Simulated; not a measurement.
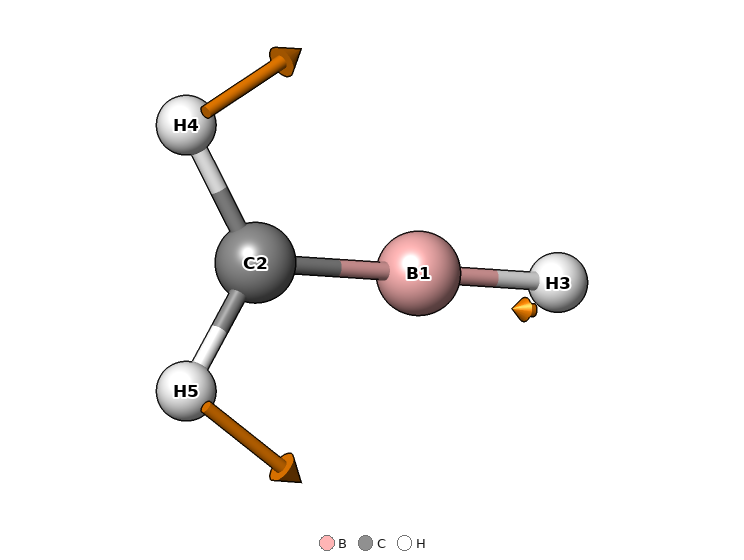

The arrows show one normal mode. Harmonic vibrations computed with RKS PBE0-D4/def2-TZVP at a stationary point of the same level.

Q: What kind of motion is it?

A: Mostly H–C–H bending.

Q: At what wavenumber does it lie?

A: 1270 cm⁻¹; it is mode 5 of 9 counted from the lowest.

The PBE0-D4/def2-TZVP vibrational analysis behind this (5 atoms in its input) took 16 s (wall time) on 4 threads of Intel Xeon at 2.5 GHz. The host was shared, so the time is rough. The program was a development build.
